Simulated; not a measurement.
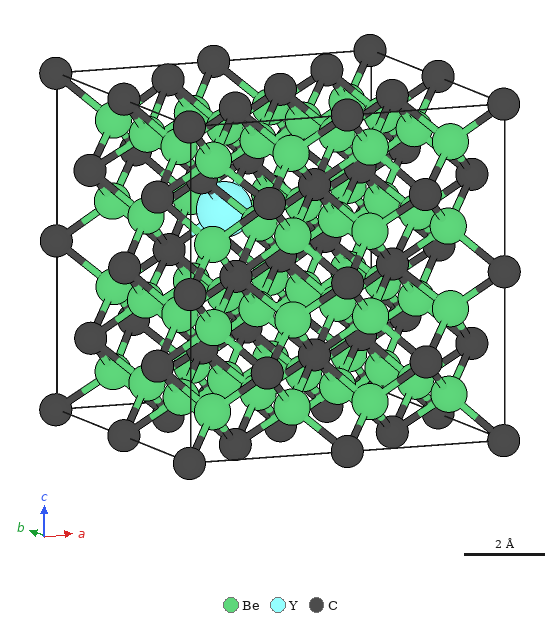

Figure 1. The starting structure (ball-and-stick view of the cell of the calculation, seen slightly off an axis).

## Geometry relaxation of Be$_{62}$YC$_{32}$ (part 1 of 4)

The run: geometry relaxation of Be$_{62}$YC$_{32}$ (defect cell, 95 atoms in the cell). Method and program: DFT, PBEsol, PAW, plane waves.

**The program's output**
```
Pseudopotentials: kind: paw
Functional definition: PBEsol
  exchange = pbesol_x
  correlation = pbesol_c
Crystal: 95 atoms, lattice volume = 640.788 Å³
Basis set: ecut = 420 eV, 12533 PW (Γ), exchange–correlation on 120×120×120 points (8 copies of the dense FFT grid, shifted against one another)
Bands: 228, of which v1, the nominal top of the filled ones, is band 132 counted from 1 (131 counted from 0)
Symmetry: 1 space group operations
k-points: 1
Non-local potential: Be, projectors of the file, l = 0: 2, l = 1: 2, l = 2: 1
Non-local potential: Y, projectors of the file, l = 0: 3, l = 1: 2, l = 2: 2, l = 3: 1
Non-local potential: C, projectors of the file, l = 0: 2, l = 1: 2, l = 2: 1
PAW form: soft (Blöchl's): semilocal exchange-correlation on the pseudo side does not see the compensation charge
PAW frozen core: Be, regenerated for the run's functional, and the local potential with it (the file was generated under x = pbe(κ = 0.804, μ = 0.2195149727645171), c = pbe(β = 0.06672455060314922))
PAW frozen core: Y, regenerated for the run's functional, and the local potential with it (the file was generated under x = pbe(κ = 0.804, μ = 0.2195149727645171), c = pbe(β = 0.06672455060314922))
PAW frozen core: C, regenerated for the run's functional, and the local potential with it (the file was generated under x = pbe(κ = 0.804, μ = 0.2195149727645171), c = pbe(β = 0.06672455060314922))
PAW one-centre angular grid: Be, 110 points (default); XC on 64 Gauss nodes
PAW one-centre angular grid: Y, 590 points (default); XC on 64 Gauss nodes
PAW one-centre angular grid: C, 110 points (default); XC on 64 Gauss nodes
Initial density: superposition of atomic densities (chi_scale 0.1, normalization cell, long waves kept (reshape's long-wave potential 0.26 eV rms))
Starting moments: Σ|m| = 1.008 μB on 18 of 95 sites
Initial wavefunctions: pseudopotential atomic-orbital guess
Functional: x = pbesol(κ = 0.804, μ = 0.12345679012345678), c = pbesol(β = 0.046)
SCF iter   1: F=—  HF=-17333.450101 eV  |F-HF|=—  |Δ(HF+E_count)|=         —  Δρ=5.16e-2 (↑5.15e-2 ↓5.16e-2)  dr2=1.21e2  dr2_m=3.47e-2  M=0.768 μB ∫|m|=0.792 μB  β_m=0.30  ethr=3.10e-3  ⟨swp⟩=7.0  Hψ=2602  notcnv=0  defer=122
preconditioner: auto → Resta (q_TF=auto, 2.352 Å⁻¹)  ε∞=4.1  [insulator: Δε(μ)=0.041 eV  Ē_g=13.245 eV  σ=0.010 eV  W_gap=0.77  n_scr=146 (ndim 8)  ℏωp=23.4 eV  f_vac=0.000  D(μ)=20.52/eV (n_scr^D=146)  ε∞_Penn≈4.1]
spin=Collinear: Resta preconditioning applied to the charge; magnetization (m = ρ↑ − ρ↓) channel mixes plain (no charge-response kernel on spin).
SCF iter   2: F=—  HF=-17310.003632 eV  |F-HF|=—  |Δ(HF+E_count)|=    2.34e1  Δρ=3.03e-2 (↑3.03e-2 ↓2.99e-2)  dr2=3.99e1  dr2_m=2.36e-2  M=0.965 μB ∫|m|=0.980 μB  β_m=0.30  ethr=3.10e-3  ⟨swp⟩=3.0  Hψ=788  notcnv=0  defer=182
SCF iter   3: F=—  HF=-17299.309272 eV  |F-HF|=—  |Δ(HF+E_count)|=    1.07e1  Δρ=1.11e-2 (↑1.08e-2 ↓1.11e-2)  dr2=2.46e0  dr2_m=1.17e-2  M=0.974 μB ∫|m|=1.024 μB  β_m=0.30  ethr=3.10e-3  ⟨swp⟩=3.0  Hψ=943  notcnv=0  defer=182
SCF iter   4: F=—  HF=-17298.881346 eV  |F-HF|=—  |Δ(HF+E_count)|=   4.28e-1  Δρ=5.98e-3 (↑5.62e-3 ↓5.98e-3)  dr2=7.63e-1  dr2_m=8.49e-3  M=0.992 μB ∫|m|=1.023 μB  β_m=0.30  ethr=9.36e-4  ⟨swp⟩=2.0  Hψ=284  notcnv=0  defer=182
SCF iter   5: F=—  HF=-17298.747430 eV  |F-HF|=—  |Δ(HF+E_count)|=   1.34e-1  Δρ=1.85e-3 (↑1.35e-3 ↓1.85e-3)  dr2=7.87e-2  dr2_m=4.06e-3  M=0.998 μB ∫|m|=1.039 μB  β_m=0.30  ethr=2.90e-4  ⟨swp⟩=2.0  Hψ=284  notcnv=0  defer=182
SCF iter   6: F=—  HF=-17298.741342 eV  |F-HF|=—  |Δ(HF+E_count)|=   6.09e-3  Δρ=1.02e-3 (↑8.51e-4 ↓1.02e-3)  dr2=1.09e-2  dr2_m=2.23e-3  M=0.999 μB ∫|m|=1.046 μB  β_m=0.30  ethr=2.99e-5  ⟨swp⟩=4.0  Hψ=490  notcnv=0  defer=182
SCF iter   7: F=—  HF=-17298.742864 eV  |F-HF|=—  |Δ(HF+E_count)|=   1.52e-3  Δρ=5.58e-4 (↑5.58e-4 ↓5.12e-4)  dr2=2.07e-3  dr2_m=1.18e-3  M=0.999 μB ∫|m|=1.051 μB  β_m=0.30  ethr=4.14e-6  ⟨swp⟩=3.0  Hψ=730  notcnv=0  defer=182
Mixer restart at iter 7: flushing history
spin-set hold released at iteration 7 (site moments contracting): the magnetisation degrees of freedom join the quasi-Newton model from the next iteration; the mixer history was flushed
SCF iter   8: F=—  HF=-17298.743429 eV  |F-HF|=—  |Δ(HF+E_count)|=   5.65e-4  Δρ=4.19e-4 (↑4.05e-4 ↓4.19e-4)  dr2=6.36e-4  dr2_m=7.81e-4  M=0.999 μB ∫|m|=1.059 μB  β_m=0.60  ethr=7.89e-7  ⟨swp⟩=2.0  Hψ=470  notcnv=0  defer=182
SCF iter   9: F=—  HF=-17298.744540 eV  |F-HF|=—  |Δ(HF+E_count)|=   1.11e-3  Δρ=1.88e-4 (↑1.43e-4 ↓1.88e-4)  dr2=2.66e-4  dr2_m=1.17e-4  M=0.999 μB ∫|m|=1.077 μB  β_m=0.65  ethr=2.42e-7  ⟨swp⟩=2.0  Hψ=532  notcnv=0  defer=182
SCF iter  10: F=—  HF=-17298.744672 eV  |F-HF|=—  |Δ(HF+E_count)|=   1.33e-4  Δρ=4.59e-5 (↑3.53e-5 ↓4.59e-5)  dr2=5.69e-5  dr2_m=2.67e-6  M=0.999 μB ∫|m|=1.087 μB  β_m=0.60  ethr=1.01e-7  ⟨swp⟩=2.5  Hψ=520  notcnv=0  defer=182
SCF iter  11: F=—  HF=-17298.744667 eV  |F-HF|=—  |Δ(HF+E_count)|=   5.18e-6  Δρ=3.12e-5 (↑1.44e-5 ↓3.12e-5)  dr2=9.45e-6  dr2_m=2.08e-6  M=0.999 μB ∫|m|=1.088 μB  β_m=0.67  ethr=8.56e-9  ⟨swp⟩=14.5  Hψ=2937  notcnv=0
SCF iter  12: F=—  HF=-17298.744667 eV  |F-HF|=—  |Δ(HF+E_count)|=   2.43e-7  Δρ=8.22e-6 (↑8.22e-6 ↓8.07e-6)  dr2=1.26e-6  dr2_m=1.87e-7  M=0.999 μB ∫|m|=1.089 μB  β_m=0.67  ethr=3.59e-9  ⟨swp⟩=3.0  Hψ=1049  notcnv=0
SCF iter  13: F=-17298.744667 eV  HF=-17298.744667 eV  |F-HF|=1.53e-8  |Δ(HF+E_count)|=   3.97e-8  Δρ=2.75e-6 (↑1.94e-6 ↓2.75e-6)  dr2=5.75e-8  dr2_m=2.37e-8  M=0.999 μB ∫|m|=1.089 μB  ethr=4.79e-10  ⟨swp⟩=2.0  Hψ=709  notcnv=0
SCF 1 converged in 13 iterations: F = -17298.744667 eV  dr2 = 5.75e-8
  greatest PAW one-centre occupation: 0.995 electrons in one spin orbital (limit 2), on the Y atom at site 62 (counted from 0), in its partial waves of l = 0
relax step   1: F+E_penalty+E_count = -17298.74466711 eV  Δ(F+E_penalty+E_count) = +0.000e0 eV  max|allowed force component| = 5.476e0 eV/Å  Δτ_max = 0.0000 Å  (13 SCF iters, dr2 threshold 2.25e-5 eV, accepted)
Initial density: handed on by an earlier stage of this run
Starting moments: Σ|m| = 1.008 μB on 18 of 95 sites; this step starts from the density that it was given
Initial wavefunctions: those handed on with the density
iter 1 solved again at ethr=1.30e-3 eV; its pass at ethr=3.10e-3 eV (dr2=3.42e0 eV) is discarded
SCF iter   1: F=—  HF=-17305.462669 eV  |F-HF|=—  |Δ(HF+E_count)|=         —  Δρ=7.54e-3 (↑6.95e-3 ↓7.54e-3)  dr2=3.40e0  dr2_m=9.19e-3  M=0.993 μB ∫|m|=1.087 μB  β_m=0.30  ethr=1.30e-3  ⟨swp⟩=1.0  Hψ=1767  notcnv=0  defer=170
preconditioner: auto → Resta (q_TF=auto, 2.352 Å⁻¹)  ε∞=4.3  [insulator: Δε(μ)=0.099 eV  Ē_g=13.120 eV  σ=0.010 eV  W_gap=0.99  n_scr=146 (ndim 8)  ℏωp=23.7 eV  f_vac=0.000  D(μ)=1.81/eV (n_scr^D=0)  ε∞_Penn≈4.3]
spin=Collinear: Resta preconditioning applied to the charge; magnetization (m = ρ↑ − ρ↓) channel mixes plain (no charge-response kernel on spin).
SCF iter   2: F=—  HF=-17304.881934 eV  |F-HF|=—  |Δ(HF+E_count)|=   5.81e-1  Δρ=4.37e-3 (↑4.13e-3 ↓4.37e-3)  dr2=9.63e-1  dr2_m=3.07e-3  M=0.997 μB ∫|m|=1.089 μB  β_m=0.48  ethr=1.29e-3  ⟨swp⟩=2.0  Hψ=332  notcnv=0  defer=170
SCF iter   3: F=—  HF=-17304.644304 eV  |F-HF|=—  |Δ(HF+E_count)|=   2.38e-1  Δρ=9.54e-4 (↑9.39e-4 ↓9.54e-4)  dr2=1.88e-2  dr2_m=3.25e-4  M=0.997 μB ∫|m|=1.088 μB  β_m=0.63  ethr=3.66e-4  ⟨swp⟩=3.0  Hψ=468  notcnv=0  defer=176
SCF iter   4: F=—  HF=-17304.639397 eV  |F-HF|=—  |Δ(HF+E_count)|=   4.91e-3  Δρ=3.10e-4 (↑2.83e-4 ↓3.10e-4)  dr2=2.25e-3  dr2_m=3.79e-5  M=0.996 μB ∫|m|=1.088 μB  β_m=0.61  ethr=7.15e-6  ⟨swp⟩=2.0  Hψ=736  notcnv=0  defer=176
relax step   2: F+E_penalty+E_count = -17304.63901567 eV  Δ(F+E_penalty+E_count) = -5.894e0 eV  max|allowed force component| = 2.174e0 eV/Å  Δτ_max = 0.1563 Å  (7 SCF iters, dr2 threshold 1.00e-4 eV, accepted)
preconditioner: auto → Resta (q_TF=auto, 2.352 Å⁻¹)  ε∞=4.3  [insulator: Δε(μ)=0.081 eV  Ē_g=13.132 eV  σ=0.010 eV  W_gap=0.96  n_scr=146 (ndim 8)  ℏωp=23.7 eV  f_vac=0.000  D(μ)=4.42/eV (n_scr^D=18)  ε∞_Penn≈4.3]
spin=Collinear: Resta preconditioning applied to the charge; magnetization (m = ρ↑ − ρ↓) channel mixes plain (no charge-response kernel on spin).
relax step   3: F+E_penalty+E_count = -17306.29513971 eV  Δ(F+E_penalty+E_count) = -1.656e0 eV  max|allowed force component| = 1.047e0 eV/Å  Δτ_max = 0.2000 Å  (6 SCF iters, dr2 threshold 1.00e-4 eV, accepted)
preconditioner: auto → Resta (q_TF=auto, 2.352 Å⁻¹)  ε∞=4.3  [insulator: Δε(μ)=0.082 eV  Ē_g=13.127 eV  σ=0.010 eV  W_gap=0.97  n_scr=146 (ndim 8)  ℏωp=23.7 eV  f_vac=0.000  D(μ)=3.24/eV (n_scr^D=6)  ε∞_Penn≈4.3]
spin=Collinear: Resta preconditioning applied to the charge; magnetization (m = ρ↑ − ρ↓) channel mixes plain (no charge-response kernel on spin).
relax step   4: F+E_penalty+E_count = -17306.80459952 eV  Δ(F+E_penalty+E_count) = -5.095e-1 eV  max|allowed force component| = 5.453e-1 eV/Å  Δτ_max = 0.2000 Å  (5 SCF iters, dr2 threshold 1.00e-4 eV, accepted)
preconditioner: auto → Resta (q_TF=auto, 2.352 Å⁻¹)  ε∞=4.3  [insulator: Δε(μ)=0.083 eV  Ē_g=13.124 eV  σ=0.010 eV  W_gap=0.97  n_scr=146 (ndim 8)  ℏωp=23.7 eV  f_vac=0.000  D(μ)=3.14/eV (n_scr^D=6)  ε∞_Penn≈4.3]
spin=Collinear: Resta preconditioning applied to the charge; magnetization (m = ρ↑ − ρ↓) channel mixes plain (no charge-response kernel on spin).
relax step   5: F+E_penalty+E_count = -17307.09763257 eV  Δ(F+E_penalty+E_count) = -2.930e-1 eV  max|allowed force component| = 3.694e-1 eV/Å  Δτ_max = 0.1951 Å  (6 SCF iters, dr2 threshold 6.90e-5 eV, accepted)
preconditioner: auto → Resta (q_TF=auto, 2.352 Å⁻¹)  ε∞=4.3  [insulator: Δε(μ)=0.083 eV  Ē_g=13.118 eV  σ=0.010 eV  W_gap=0.97  n_scr=146 (ndim 8)  ℏωp=23.7 eV  f_vac=0.000  D(μ)=3.10/eV (n_scr^D=6)  ε∞_Penn≈4.3]
spin=Collinear: Resta preconditioning applied to the charge; magnetization (m = ρ↑ − ρ↓) channel mixes plain (no charge-response kernel on spin).
relax step   6: F+E_penalty+E_count = -17307.29491672 eV  Δ(F+E_penalty+E_count) = -1.973e-1 eV  max|allowed force component| = 4.812e-1 eV/Å  Δτ_max = 0.1926 Å  (6 SCF iters, dr2 threshold 3.70e-5 eV, accepted)
preconditioner: auto → Resta (q_TF=auto, 2.352 Å⁻¹)  ε∞=4.3  [insulator: Δε(μ)=0.080 eV  Ē_g=13.109 eV  σ=0.010 eV  W_gap=0.96  n_scr=146 (ndim 8)  ℏωp=23.7 eV  f_vac=0.000  D(μ)=3.51/eV (n_scr^D=6)  ε∞_Penn≈4.3]
spin=Collinear: Resta preconditioning applied to the charge; magnetization (m = ρ↑ − ρ↓) channel mixes plain (no charge-response kernel on spin).
relax step   7: F+E_penalty+E_count = -17307.51305623 eV  Δ(F+E_penalty+E_count) = -2.181e-1 eV  max|allowed force component| = 2.454e-1 eV/Å  Δτ_max = 0.2000 Å  (6 SCF iters, dr2 threshold 1.00e-4 eV, accepted)
preconditioner: auto → Resta (q_TF=auto, 2.352 Å⁻¹)  ε∞=4.3  [insulator: Δε(μ)=0.081 eV  Ē_g=13.102 eV  σ=0.010 eV  W_gap=0.97  n_scr=146 (ndim 8)  ℏωp=23.7 eV  f_vac=0.000  D(μ)=3.41/eV (n_scr^D=6)  ε∞_Penn≈4.3]
spin=Collinear: Resta preconditioning applied to the charge; magnetization (m = ρ↑ − ρ↓) channel mixes plain (no charge-response kernel on spin).
relax step   8: F+E_penalty+E_count = -17307.58508848 eV  Δ(F+E_penalty+E_count) = -7.203e-2 eV  max|allowed force component| = 1.810e-1 eV/Å  Δτ_max = 0.2000 Å  (7 SCF iters, dr2 threshold 1.57e-5 eV, accepted)
preconditioner: auto → Resta (q_TF=auto, 2.352 Å⁻¹)  ε∞=4.3  [insulator: Δε(μ)=0.085 eV  Ē_g=13.099 eV  σ=0.010 eV  W_gap=0.97  n_scr=146 (ndim 8)  ℏωp=23.7 eV  f_vac=0.000  D(μ)=2.71/eV (n_scr^D=6)  ε∞_Penn≈4.3]
spin=Collinear: Resta preconditioning applied to the charge; magnetization (m = ρ↑ − ρ↓) channel mixes plain (no charge-response kernel on spin).
relax step   9: F+E_penalty+E_count = -17307.62160368 eV  Δ(F+E_penalty+E_count) = -3.652e-2 eV  max|allowed force component| = 2.931e-1 eV/Å  Δτ_max = 0.1680 Å  (7 SCF iters, dr2 threshold 8.52e-6 eV, accepted)
preconditioner: auto → Resta (q_TF=auto, 2.352 Å⁻¹)  ε∞=4.3  [insulator: Δε(μ)=0.092 eV  Ē_g=13.103 eV  σ=0.010 eV  W_gap=0.98  n_scr=146 (ndim 8)  ℏωp=23.7 eV  f_vac=0.000  D(μ)=2.00/eV (n_scr^D=6)  ε∞_Penn≈4.3]
spin=Collinear: Resta preconditioning applied to the charge; magnetization (m = ρ↑ − ρ↓) channel mixes plain (no charge-response kernel on spin).
relax step  10: F+E_penalty+E_count = -17307.70547748 eV  Δ(F+E_penalty+E_count) = -8.387e-2 eV  max|allowed force component| = 3.728e-1 eV/Å  Δτ_max = 0.1912 Å  (5 SCF iters, dr2 threshold 4.67e-5 eV, accepted)
preconditioner: auto → Resta (q_TF=auto, 2.352 Å⁻¹)  ε∞=4.3  [insulator: Δε(μ)=0.093 eV  Ē_g=13.111 eV  σ=0.010 eV  W_gap=0.98  n_scr=146 (ndim 8)  ℏωp=23.7 eV  f_vac=0.000  D(μ)=1.86/eV (n_scr^D=0)  ε∞_Penn≈4.3]
spin=Collinear: Resta preconditioning applied to the charge; magnetization (m = ρ↑ − ρ↓) channel mixes plain (no charge-response kernel on spin).
relax step  11: F+E_penalty+E_count = -17307.77919919 eV  Δ(F+E_penalty+E_count) = -7.372e-2 eV  max|allowed force component| = 5.007e-1 eV/Å  Δτ_max = 0.1954 Å  (5 SCF iters, dr2 threshold 1.00e-4 eV, accepted)
preconditioner: auto → Resta (q_TF=auto, 2.352 Å⁻¹)  ε∞=4.3  [insulator: Δε(μ)=0.090 eV  Ē_g=13.117 eV  σ=0.010 eV  W_gap=0.98  n_scr=146 (ndim 8)  ℏωp=23.7 eV  f_vac=0.000  D(μ)=2.15/eV (n_scr^D=6)  ε∞_Penn≈4.3]
spin=Collinear: Resta preconditioning applied to the charge; magnetization (m = ρ↑ − ρ↓) channel mixes plain (no charge-response kernel on spin).
relax step  12: F+E_penalty+E_count = -17307.97526213 eV  Δ(F+E_penalty+E_count) = -1.961e-1 eV  max|allowed force component| = 6.339e-1 eV/Å  Δτ_max = 0.2000 Å  (5 SCF iters, dr2 threshold 1.00e-4 eV, accepted)
preconditioner: auto → Resta (q_TF=auto, 2.352 Å⁻¹)  ε∞=4.3  [insulator: Δε(μ)=0.090 eV  Ē_g=13.120 eV  σ=0.010 eV  W_gap=0.98  n_scr=146 (ndim 8)  ℏωp=23.7 eV  f_vac=0.000  D(μ)=2.17/eV (n_scr^D=6)  ε∞_Penn≈4.3]
spin=Collinear: Resta preconditioning applied to the charge; magnetization (m = ρ↑ − ρ↓) channel mixes plain (no charge-response kernel on spin).
relax step  13: F+E_penalty+E_count = -17308.20221557 eV  Δ(F+E_penalty+E_count) = -2.270e-1 eV  max|allowed force component| = 5.764e-1 eV/Å  Δτ_max = 0.1947 Å  (5 SCF iters, dr2 threshold 1.00e-4 eV, accepted)
preconditioner: auto → Resta (q_TF=auto, 2.352 Å⁻¹)  ε∞=4.3  [insulator: Δε(μ)=0.094 eV  Ē_g=13.124 eV  σ=0.010 eV  W_gap=0.98  n_scr=146 (ndim 8)  ℏωp=23.7 eV  f_vac=0.000  D(μ)=1.78/eV (n_scr^D=0)  ε∞_Penn≈4.3]
spin=Collinear: Resta preconditioning applied to the charge; magnetization (m = ρ↑ − ρ↓) channel mixes plain (no charge-response kernel on spin).
relax step  14: F+E_penalty+E_count = -17308.41921991 eV  Δ(F+E_penalty+E_count) = -2.170e-1 eV  max|allowed force component| = 6.756e-1 eV/Å  Δτ_max = 0.1979 Å  (6 SCF iters, dr2 threshold 1.00e-4 eV, accepted)
preconditioner: auto → Resta (q_TF=auto, 2.352 Å⁻¹)  ε∞=4.3  [insulator: Δε(μ)=0.105 eV  Ē_g=13.127 eV  σ=0.010 eV  W_gap=0.99  n_scr=146 (ndim 8)  ℏωp=23.7 eV  f_vac=0.000  D(μ)=1.05/eV (n_scr^D=0)  ε∞_Penn≈4.3]
spin=Collinear: Resta preconditioning applied to the charge; magnetization (m = ρ↑ − ρ↓) channel mixes plain (no charge-response kernel on spin).
relax step  15: F+E_penalty+E_count = -17308.68899950 eV  Δ(F+E_penalty+E_count) = -2.698e-1 eV  max|allowed force component| = 5.414e-1 eV/Å  Δτ_max = 0.2000 Å  (6 SCF iters, dr2 threshold 1.00e-4 eV, accepted)
preconditioner: auto → Resta (q_TF=auto, 2.352 Å⁻¹)  ε∞=4.3  [insulator: Δε(μ)=0.142 eV  Ē_g=13.126 eV  σ=0.010 eV  W_gap=1.00  n_scr=146 (ndim 8)  ℏωp=23.7 eV  f_vac=0.000  D(μ)=0.17/eV (n_scr^D=0)  ε∞_Penn≈4.3]
spin=Collinear: Resta preconditioning applied to the charge; magnetization (m = ρ↑ − ρ↓) channel mixes plain (no charge-response kernel on spin).
relax step  16: F+E_penalty+E_count = -17308.93697221 eV  Δ(F+E_penalty+E_count) = -2.480e-1 eV  max|allowed force component| = 5.525e-1 eV/Å  Δτ_max = 0.1916 Å  (6 SCF iters, dr2 threshold 1.00e-4 eV, accepted)
preconditioner: auto → Resta (q_TF=auto, 2.352 Å⁻¹)  ε∞=4.3  [insulator: Δε(μ)=0.205 eV  Ē_g=13.125 eV  σ=0.010 eV  W_gap=1.00  n_scr=146 (ndim 8)  ℏωp=23.7 eV  f_vac=0.000  D(μ)=0.01/eV (n_scr^D=0)  ε∞_Penn≈4.3]
spin=Collinear: Resta preconditioning applied to the charge; magnetization (m = ρ↑ − ρ↓) channel mixes plain (no charge-response kernel on spin).
relax step  17: F+E_penalty+E_count = -17309.15018594 eV  Δ(F+E_penalty+E_count) = -2.132e-1 eV  max|allowed force component| = 4.877e-1 eV/Å  Δτ_max = 0.2000 Å  (6 SCF iters, dr2 threshold 1.00e-4 eV, accepted)
preconditioner: auto → Resta (q_TF=auto, 2.352 Å⁻¹)  ε∞=4.3  [insulator: Δε(μ)=0.279 eV  Ē_g=13.124 eV  σ=0.010 eV  W_gap=1.00  n_scr=146 (ndim 8)  ℏωp=23.7 eV  f_vac=0.000  D(μ)=0.00/eV (n_scr^D=0)  ε∞_Penn≈4.3]
spin=Collinear: Resta preconditioning applied to the charge; magnetization (m = ρ↑ − ρ↓) channel mixes plain (no charge-response kernel on spin).
relax step  18: F+E_penalty+E_count = -17309.34149459 eV  Δ(F+E_penalty+E_count) = -1.913e-1 eV  max|allowed force component| = 2.455e-1 eV/Å  Δτ_max = 0.1951 Å  (6 SCF iters, dr2 threshold 1.00e-4 eV, accepted)
preconditioner: auto → Resta (q_TF=auto, 2.352 Å⁻¹)  ε∞=4.3  [insulator: Δε(μ)=0.323 eV  Ē_g=13.125 eV  σ=0.010 eV  W_gap=1.00  n_scr=146 (ndim 8)  ℏωp=23.7 eV  f_vac=0.000  D(μ)=0.00/eV (n_scr^D=0)  ε∞_Penn≈4.3]
spin=Collinear: Resta preconditioning applied to the charge; magnetization (m = ρ↑ − ρ↓) channel mixes plain (no charge-response kernel on spin).
relax step  19: F+E_penalty+E_count = -17309.45047812 eV  Δ(F+E_penalty+E_count) = -1.090e-1 eV  max|allowed force component| = 6.683e-2 eV/Å  Δτ_max = 0.2000 Å  (7 SCF iters, dr2 threshold 1.53e-5 eV, accepted)
preconditioner: auto → Resta (q_TF=auto, 2.352 Å⁻¹)  ε∞=4.3  [insulator: Δε(μ)=0.345 eV  Ē_g=13.126 eV  σ=0.010 eV  W_gap=1.00  n_scr=146 (ndim 8)  ℏωp=23.7 eV  f_vac=0.000  D(μ)=0.00/eV (n_scr^D=0)  ε∞_Penn≈4.3]
spin=Collinear: Resta preconditioning applied to the charge; magnetization (m = ρ↑ − ρ↓) channel mixes plain (no charge-response kernel on spin).
```

Run time: the PBEsol relaxation behind this (95 atoms in its input) took 2.1 min on 8 threads of Intel Xeon 6975P-C. Launch command: `dft run in.yaml --threads 8 --pin off --max-ram 13300MiB --runs-dir r --events-out ev --progress --plain`. The host was shared, so the time is rough. The program was a development build.
